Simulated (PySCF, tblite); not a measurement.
# C₅H₁₃BrOSi: geometry, infrared bands and NMR shifts

What infrared bands and NMR shifts should C₅H₁₃BrOSi (`CCCO[SiH2][C@@H](C)Br`) show?

Programs: tblite 0.8.0 and PySCF 2.14.0, with density-fitted response routines of our own. Each step states its level of theory. These are calculated values for one molecule in the gas phase, unless marked as measured. Atoms are numbered from 0 throughout.

## 1. The molecule as given

21 atoms, charge 0, multiplicity 1; geometry from: force field or distance geometry start.

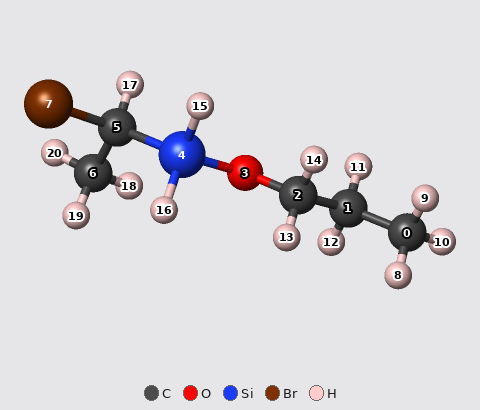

The starting geometry (carbon dark grey, oxygen red, silicon blue, bromine brown, hydrogen pink), atoms numbered; sticks join atoms by distance.

## 2. Geometry optimisation with GFN2-xTB

Job settings and geometry (Å):

```
{"job": {"kind": "relax", "xc": "GFN2-xTB", "basis": "xTB"}, "charge": 0, "multiplicity": 1}
C      3.684600    -0.105500    -0.816300
C      2.202400     0.234700    -1.017500
C      1.396400    -0.075800     0.246400
O      0.029000     0.275500    -0.034400
Si    -1.100500     0.032700     1.189200
C     -2.825900     0.512600     0.662100
C     -3.406900    -0.243900    -0.521000
Br    -4.013500     0.261200     2.210700
H      3.815900    -1.168100    -0.586900
H      4.102300     0.480600     0.008400
H      4.235800     0.122000    -1.728000
H      2.093500     1.285600    -1.270500
H      1.800400    -0.334900    -1.846400
H      1.473300    -1.139700     0.486300
H      1.763500     0.529100     1.087500
H     -0.663900     0.829300     2.370300
H     -1.045900    -1.395600     1.570800
H     -2.864300     1.582800     0.461900
H     -2.800900    -0.099100    -1.412200
H     -3.458800    -1.323800    -0.319900
H     -4.425400     0.106200    -0.740800
```

Run with:

```
$ OMP_NUM_THREADS=1 python probes_run.py task.json out
```

One launch serves the whole session: the jobs run in the order shown.

Output:

```text
step      E/eV     max force
  0    -741.83762    2.005
  1    -741.93518    0.753
  2    -741.96088    0.396
  3    -741.97033    0.336
  4    -741.97971    0.250
  5    -741.98524    0.218
  6    -741.99336    0.203
  7    -741.99950    0.168
  8    -742.00441    0.147
  9    -742.00804    0.170
 10    -742.01170    0.156
 11    -742.01490    0.149
 12    -742.01701    0.090
 13    -742.01822    0.104
 14    -742.01922    0.093
 15    -742.02021    0.082
 16    -742.02102    0.067
 17    -742.02165    0.064
 18    -742.02231    0.072
 19    -742.02324    0.105
 20    -742.02449    0.125
 21    -742.02603    0.106
 22    -742.02780    0.090
 23    -742.02975    0.129
 24    -742.03168    0.138
 25    -742.03330    0.080
 26    -742.03455    0.067
 27    -742.03566    0.086
 28    -742.03689    0.126
 29    -742.03824    0.113
 30    -742.03958    0.093
 31    -742.04094    0.096
 32    -742.04244    0.115
 33    -742.04398    0.138
 34    -742.04519    0.092
 35    -742.04593    0.064
 36    -742.04644    0.063
 37    -742.04698    0.077
 38    -742.04760    0.078
 39    -742.04825    0.053
 40    -742.04891    0.068
 41    -742.04964    0.071
 42    -742.05049    0.091
 43    -742.05141    0.076
 44    -742.05231    0.069
 45    -742.05317    0.073
 46    -742.05402    0.095
 47    -742.05485    0.092
 48    -742.05557    0.066
 49    -742.05613    0.046
 50    -742.05663    0.062
 51    -742.05714    0.081
 52    -742.05762    0.069
 53    -742.05796    0.037
 54    -742.05816    0.030
 55    -742.05833    0.032
 56    -742.05851    0.037
 57    -742.05870    0.031
 58    -742.05885    0.022
 59    -742.05893    0.021
 60    -742.05899    0.021
 61    -742.05907    0.021
 62    -742.05916    0.021
 63    -742.05925    0.018
 64    -742.05931    0.016
 65    -742.05937    0.018
 66    -742.05944    0.018
 67    -742.05953    0.023
 68    -742.05961    0.017
 69    -742.05967    0.016
 70    -742.05972    0.016
 71    -742.05976    0.013
 72    -742.05981    0.014
 73    -742.05986    0.013
 74    -742.05990    0.016
 75    -742.05994    0.018
 76    -742.06000    0.017
 77    -742.06005    0.016
 78    -742.06008    0.013
 79    -742.06011    0.011
 80    -742.06013    0.009
```

Step by step: (not every step is listed)

| step | energy from step 0 (eV) | largest force (eV/Å) |
| --- | --- | --- |
| 0 | 0.0000 | 2.0053 |
| 1 | -0.0976 | 0.7526 |
| 2 | -0.1233 | 0.3959 |
| 3 | -0.1327 | 0.3356 |
| 4 | -0.1421 | 0.2500 |
| 5 | -0.1476 | 0.2185 |
| 6 | -0.1557 | 0.2032 |
| 7 | -0.1619 | 0.1676 |
| 8 | -0.1668 | 0.1474 |
| 14 | -0.1816 | 0.0935 |
| 20 | -0.1869 | 0.1251 |
| 26 | -0.1969 | 0.0668 |
| 32 | -0.2048 | 0.1155 |
| 38 | -0.2100 | 0.0781 |
| 44 | -0.2147 | 0.0695 |
| 50 | -0.2190 | 0.0621 |
| 56 | -0.2209 | 0.0372 |
| 62 | -0.2215 | 0.0208 |
| 68 | -0.2220 | 0.0173 |
| 74 | -0.2223 | 0.0164 |
| 75 | -0.2223 | 0.0177 |
| 76 | -0.2224 | 0.0165 |
| 77 | -0.2224 | 0.0163 |
| 78 | -0.2225 | 0.0126 |
| 79 | -0.2225 | 0.0110 |
| 80 | -0.2225 | 0.0090 |

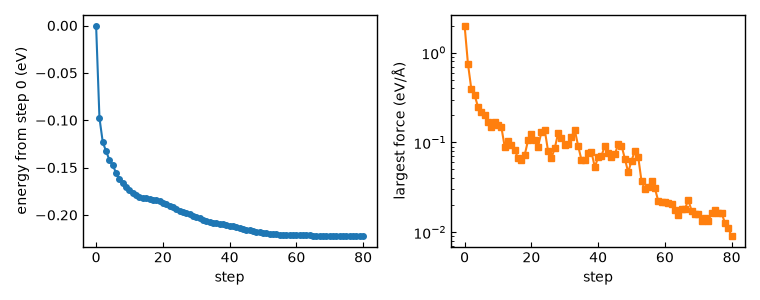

Energy and force, step by step.

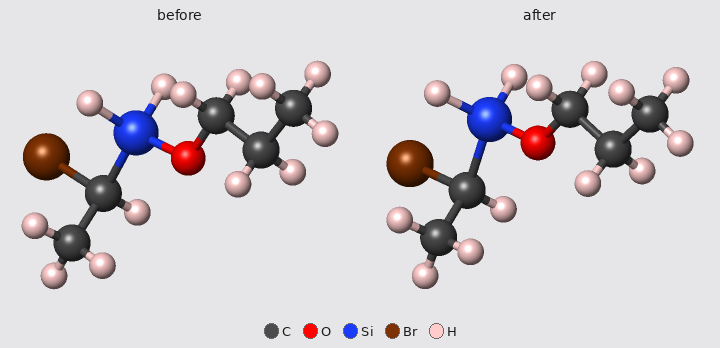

Before and after, at one scale.

Close pairs (by a distance rule), those that changed most:

| bond | before (Å) | after (Å) | change (Å) |
| --- | --- | --- | --- |
| O3–Si4 | 1.683 | 1.613 | -0.070 |
| C2–O3 | 1.439 | 1.401 | -0.039 |
| Si4–C5 | 1.867 | 1.901 | +0.034 |
| Si4–H15 | 1.490 | 1.464 | -0.026 |
| Si4–H16 | 1.479 | 1.465 | -0.014 |
| C0–C1 | 1.534 | 1.523 | -0.011 |
| C6–H19 | 1.100 | 1.089 | -0.011 |
| C6–H20 | 1.099 | 1.090 | -0.009 |

The end geometry stands in the next job.

## 3. Harmonic vibrations with GFN2-xTB

Job settings and geometry (Å):

```
{"job": {"kind": "ir", "xc": "GFN2-xTB", "basis": "xTB"}, "charge": 0, "multiplicity": 1}
C      3.536627    -0.036049    -0.957207
C      2.036911     0.225763    -0.992430
C      1.370615    -0.150958     0.325942
O      0.000001     0.130919     0.260629
Si    -1.094374    -0.042695     1.432352
C     -2.690837     0.561106     0.596446
C     -3.140355    -0.237857    -0.607110
Br    -4.051383     0.437321     2.013354
H      3.736598    -1.088221    -0.767865
H      4.008608     0.549375    -0.171575
H      3.989098     0.235053    -1.907356
H      1.844517     1.282145    -1.188456
H      1.575267    -0.351472    -1.795424
H      1.511472    -1.217718     0.535668
H      1.816985     0.413010     1.152938
H     -0.808875     0.785502     2.605817
H     -1.260078    -1.438222     1.846243
H     -2.656874     1.622776     0.353502
H     -2.379587    -0.162429    -1.382309
H     -3.268955    -1.287674    -0.349771
H     -4.084301     0.136112    -1.003858
```

Output:

```text
mode    cm-1     km/mol
  1      19.0      0.95
  2      50.7      1.32
  3      51.8      0.04
  4      66.1      1.64
  5     132.0      0.56
  6     144.4      2.28
  7     171.9      1.70
  8     225.2      0.01
  9     233.1      0.09
 10     253.5      1.96
 11     295.6      2.11
 12     314.8      3.98
 13     389.4      1.50
 14     517.1     63.72
 15     564.1     58.86
 16     619.8     11.27
 17     716.4     10.79
 18     779.9    299.77
 19     788.4      6.45
 20     809.1    146.44
 21     852.2    151.88
 22     900.6      2.71
 23     941.9      7.73
 24     995.3      7.02
 25    1040.2     15.40
 26    1094.0      1.18
 27    1103.3      3.87
 28    1125.4      5.80
 29    1145.1    297.99
 30    1152.6      6.33
 31    1171.8     24.90
 32    1232.4      2.34
 33    1267.9     16.96
 34    1275.7      2.02
 35    1301.0      3.44
 36    1366.1      8.55
 37    1411.2     10.92
 38    1414.2      1.65
 39    1487.1      6.90
 40    1490.5      0.06
 41    1493.6      1.04
 42    1497.9      2.66
 43    1499.4      4.52
 44    1503.2      3.00
 45    2244.1    325.89
 46    2283.2    114.76
 47    2897.9     44.28
 48    2923.3     46.81
 49    2971.0     14.91
 50    2984.3     29.79
 51    2996.2     23.97
 52    3006.4     26.29
 53    3022.1     21.38
 54    3028.7     12.72
 55    3036.6     47.45
 56    3039.9     36.91
 57    3048.4     26.67
```

The strongest bands and the atoms that carry them (share of the mass-weighted mode):

| cm⁻¹ | km/mol | atoms |
| --- | --- | --- |
| 517 | 63.7 | H15 28 %, H16 19 %, Si4 18 %, C5 17 % |
| 564 | 58.9 | C5 51 %, H16 11 % |
| 780 | 299.8 | H15 35 %, H16 33 %, Si4 16 % |
| 809 | 146.4 | H16 48 %, H15 47 % |
| 852 | 151.9 | O3 34 %, Si4 28 %, C2 25 % |
| 1145 | 298.0 | O3 56 %, C2 34 % |
| 2244 | 325.9 | H16 55 %, H15 41 % |
| 2283 | 114.8 | H15 56 %, H16 42 % |

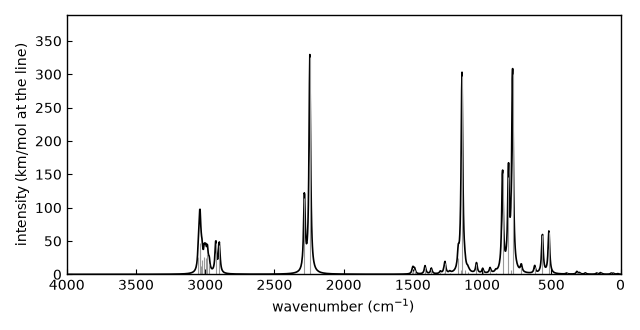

The infrared spectrum from these modes, unscaled. Lines are broadened to a width of 14 cm⁻¹ (Lorentzian).

## 4. NMR shieldings: PBE0/pcSseg-1

The job, as its differences from that of step 3:

```diff
@@ -1,2 +1,2 @@
-{"job": {"kind": "ir", "xc": "GFN2-xTB", "basis": "xTB"}, "charge": 0, "multiplicity": 1}
+{"job": {"kind": "nmr", "xc": "PBE0", "basis": "pcSseg-1"}, "charge": 0, "multiplicity": 1}
 C      3.536627    -0.036049    -0.957207
```

Level: GIAO PBE0/pcSseg-1 NMR shielding, non-relativistic, gas phase.

Output:

```text
coarse grid: 76960 points
cycle   1  E = -3136.0987150144  dE = -5.172e-01  |g| = 9.750e-01  |ddm| = 3.969e+00
cycle   2  E = -3135.9782792458  dE =  1.204e-01  |g| = 1.127e+00  |ddm| = 1.646e+00
cycle   3  E = -3136.1913581207  dE = -2.131e-01  |g| = 2.730e-01  |ddm| = 1.323e+00
cycle   4  E = -3136.2036936640  dE = -1.234e-02  |g| = 5.755e-02  |ddm| = 2.451e-01
cycle   5  E = -3136.2043325925  dE = -6.389e-04  |g| = 1.538e-02  |ddm| = 5.333e-02
cycle   6  E = -3136.2043873204  dE = -5.473e-05  |g| = 2.322e-03  |ddm| = 1.262e-02
cycle   7  E = -3136.2043878962  dE = -5.759e-07  |g| = 9.466e-04  |ddm| = 2.290e-03
final grid: 162088 points
cycle   8  E = -3136.2044474874  dE =  2.473e-07  |g| = 1.481e-03  |ddm| = 2.632e-03
cycle   9  E = -3136.2044467096  dE =  7.777e-07  |g| = 2.318e-03  |ddm| = 3.352e-03
cycle  10  E = -3136.2044480126  dE = -1.303e-06  |g| = 9.590e-05  |ddm| = 2.039e-03
cycle  11  E = -3136.2044480147  dE = -2.056e-09  |g| = 9.018e-06  |ddm| = 8.338e-05
cycle  12  E = -3136.2044480147  dE = -1.455e-11  |g| = 4.622e-06  |ddm| = 1.493e-05
converged SCF energy = -3136.2044480147

GIAO shielding tensors (ppm)
atom      isotropic    diamagn.    paramagn.     s11        s22        s33       span
  0 C      175.844     244.814     -68.970    168.766    169.947    188.818     20.051
  1 C      156.627     247.408     -90.781    138.998    159.116    171.767     32.770
  2 C      117.285     243.716    -126.431     84.544    104.303    163.008     78.465
  3 O      296.317     402.817    -106.500    277.495    292.556    318.899     41.404
  4 Si     376.750     881.334    -504.584    340.390    357.016    432.844     92.454
  5 C      146.040     251.095    -105.055    110.680    140.745    186.695     76.015
  6 C      162.902     247.217     -84.315    145.789    158.264    184.653     38.864
  7 Br    2353.850    3121.577    -767.727   1791.458   2231.372   3038.719   1247.261
  8 H       30.937      27.835       3.102     26.440     29.207     37.164     10.723
  9 H       30.932      27.587       3.345     26.433     29.170     37.192     10.759
 10 H       30.482      25.994       4.488     25.858     27.709     37.879     12.022
 11 H       29.964      32.084      -2.120     25.338     30.392     34.162      8.824
 12 H       29.925      32.383      -2.458     25.229     30.389     34.157      8.928
 13 H       27.980      31.887      -3.907     22.791     28.750     32.400      9.610
 14 H       28.009      31.612      -3.603     22.704     28.793     32.530      9.826
 15 H       26.972      29.929      -2.957     22.517     27.178     31.220      8.703
 16 H       27.211      30.307      -3.096     23.316     27.336     30.981      7.665
 17 H       28.228      31.522      -3.294     22.443     27.382     34.858     12.415
 18 H       29.889      32.528      -2.640     23.669     28.719     37.277     13.608
 19 H       30.291      30.150       0.142     27.130     28.015     35.730      8.600
 20 H       29.727      28.644       1.082     24.722     27.992     36.466     11.743
```

It took 2 min on 1 thread of Arm Neoverse N1, shared host; peak memory 1.1 GiB.

Shifts follow as δ = σ(reference) − σ, with reference shieldings (ppm) from runs at the same level and on the same kind of geometry: ¹H TMS 31.72, ¹³C TMS 186.9, ²⁹Si TMS 349.2, ¹⁷O H2O 336.1, ⁷⁹Br HBr 2622. The references are single molecules in the gas phase, so shifts against H2O, NH3, PH3, H3PO4 or CFCl3 are not on the usual liquid scales and can be off by tens of ppm. Atoms listed in one row are averaged.

| atoms | environment | σ (ppm) | δ (ppm) | δ scaled to CDCl3 |
| --- | --- | --- | --- | --- |
| C2 | sp3 CH2 bonded to O | 117.3 | 69.6 | 66.1 |
| C5 | sp3 CH bonded to Br and Si | 146.0 | 40.9 | 23.1 |
| C1 | sp3 CH2 | 156.6 | 30.3 | 27.7 |
| C6 | methyl carbon | 162.9 | 24.0 | 21.5 |
| C0 | methyl carbon | 175.8 | 11.1 | 8.9 |
| H15 | hydrogen on a silicon bonded to C, O | 26.97 | 4.75 | – |
| H16 | hydrogen on a silicon bonded to C, O | 27.21 | 4.51 | – |
| H13 | hydrogen on an sp3 CH2 bonded to O | 27.98 | 3.74 | 3.63 |
| H14 | hydrogen on an sp3 CH2 bonded to O | 28.01 | 3.71 | 3.60 |
| H17 | hydrogen on an sp3 CH bonded to Br and Si | 28.23 | 3.49 | 3.40 |
| H12 | hydrogen on an sp3 CH2 | 29.92 | 1.79 | 1.79 |
| H11 | hydrogen on an sp3 CH2 | 29.96 | 1.75 | 1.76 |
| H18, H19, H20 | hydrogen on a methyl carbon | 29.97 | 1.75 | 1.75 |
| H8, H9, H10 | hydrogen on a methyl carbon | 30.78 | 0.93 | 0.99 |
| O3 | oxygen bonded to C, Si | 296.3 | 39.8 | – |
| Si4 | silicon bonded to C, O, 2 H | 376.8 | -27.6 | – |
| Br7 | bromine bonded to C | 2354 | 268 | – |

The scaled column applies a straight-line fit of computed shieldings to shifts measured in CDCl3, with any fitted terms for Cl, Br or S neighbours (root-mean-square error 0.16 ppm for H, 1.9 ppm for C).

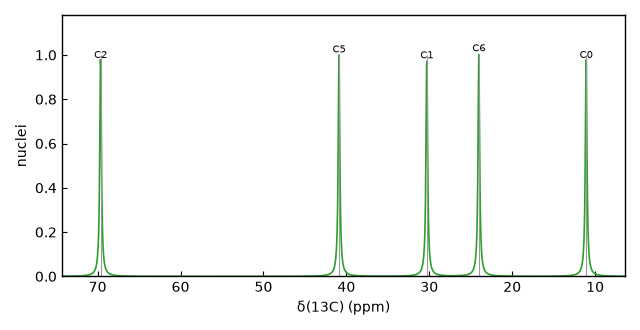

¹³C lines at the computed shifts, without couplings. Lines are broadened to a width of 0.23 ppm (Lorentzian).

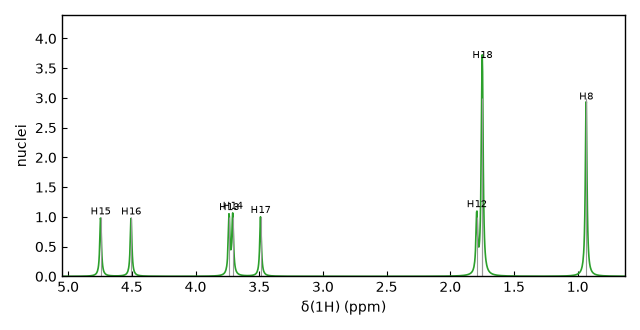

¹H lines at the computed shifts, without couplings. Lines are broadened to a width of 0.02 ppm (Lorentzian).

The run also stored atomic charges by several schemes (e):

| atoms | Mulliken | IAO | Hirshfeld | ESP fit |
| --- | --- | --- | --- | --- |
| C0 | -0.29 | -0.42 | -0.11 | -0.35 |
| C1 | -0.28 | -0.25 | -0.07 | 0.13 |
| C2 | 0.10 | -0.04 | 0.01 | 0.11 |
| O3 | -0.64 | -0.65 | -0.22 | -0.35 |
| Si4 | 0.87 | 1.01 | 0.37 | 0.42 |
| C5 | -0.52 | -0.41 | -0.09 | -0.35 |
| C6 | -0.21 | -0.41 | -0.12 | -0.25 |
| Br7 | -0.18 | -0.09 | -0.05 | -0.11 |

Mulliken charges:

C0 -0.29; C1 -0.28; C2 0.10; O3 -0.64; Si4 0.87; C5 -0.52; C6 -0.21; Br7 -0.18; H8 0.11; H9 0.11; H10 0.12; H11 0.12; H12 0.12; H13 0.10; H14 0.10; H15 -0.10; H16 -0.10; H17 0.18; H18 0.13; H19 0.12; H20 0.13

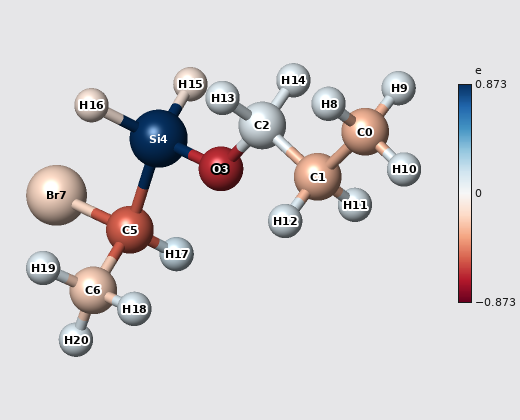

Mulliken charges, as colours on the atoms.

Mayer bond orders: C0–C1 1.05, C1–C2 1.03, C2–O3 0.87, O3–Si4 0.99, Si4–C5 0.81, C5–C6 1.01, C5–Br7 0.97.

The fields below are evaluated on a grid from the run's orbitals.

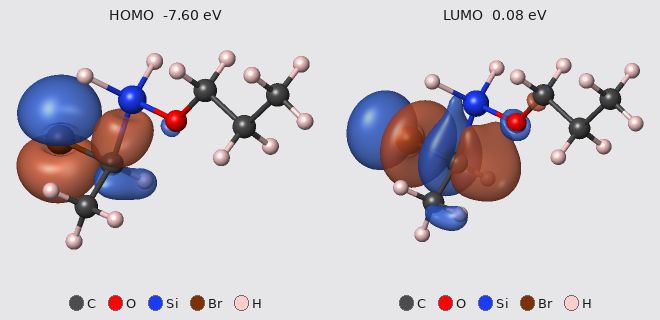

Frontier orbitals at PBE0/pcSseg-1; each surface holds 70 % of the orbital's density, blue and red mark the sign.

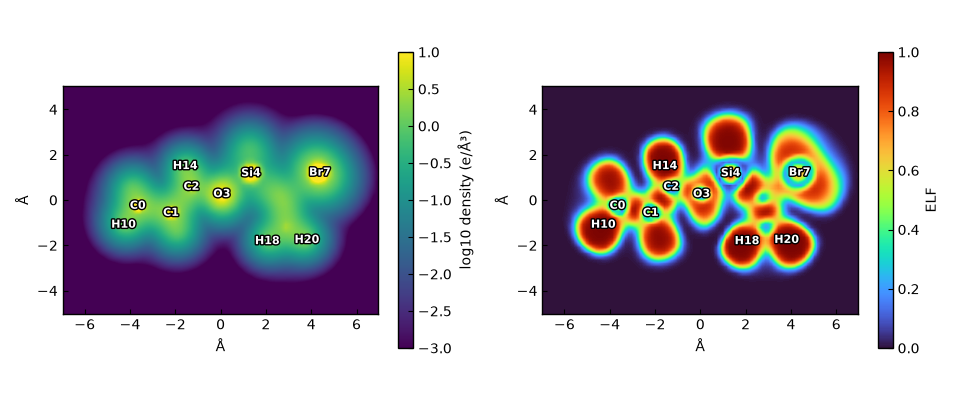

Density (left) and ELF (right) in a plane through or near 10 of the atoms.

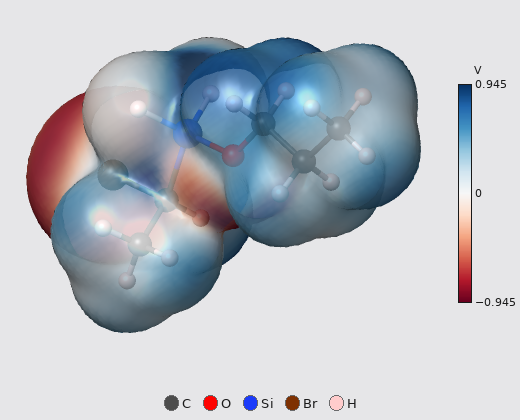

The potential that a unit positive charge feels on the 0.002 e/bohr³ surface, from -0.78 V near O3 to 0.94 V near H14.

## 5. Results

| quantity | value |
| --- | --- |
| strongest single infrared mode (GFN2-xTB) | 2244 cm⁻¹, 326 km/mol |
| zero-point energy (GFN2-xTB) | 106.3 kcal/mol |
| ¹³C shifts against TMS (PBE0/pcSseg-1) | 69.6, 40.9, 30.3, 24.0, 11.1 ppm |
| ¹H shifts against TMS (PBE0/pcSseg-1, means over atoms taken as alike) | 4.75, 4.51, 3.74, 3.71, 3.49, 1.79, 1.75, 1.75, 0.93 ppm |
| ¹⁷O shifts against H2O (PBE0/pcSseg-1) | 39.8 ppm |
| ²⁹Si shifts against TMS (PBE0/pcSseg-1) | -27.6 ppm |
| ⁷⁹Br shifts against HBr (PBE0/pcSseg-1) | 268 ppm |
| surface potential, least and greatest | -0.78 V and 0.94 V |

In words: The optimisation took 80 steps and gained 0.223 eV; among the close pairs (by a distance rule), O3–Si4 changed most, from 1.683 to 1.613 Å. No mode is imaginary among the 57: a minimum at this level. The strongest single mode, at 2244 cm⁻¹, moves mainly H16 and H15. Unscaled tight-binding wavenumbers are off by several per cent, some by more. Its intensities can rank the bands wrongly. C5 stands next to heavy halogen, whose spin-orbit shielding this run leaves out, so the computed shift lies too far downfield, most of all for carbon beside Br or I. The most deshielded carbon is C2 (sp3 CH2 bonded to O), at 69.6 ppm: pulled downfield by the heteroatom. At PBE0/pcSseg-1: The largest span, 1247 ppm, is at Br7, where the paramagnetic term is -768 ppm. Spin-orbit coupling is left out, which matters for shieldings and couplings at and beside the heavy atoms.
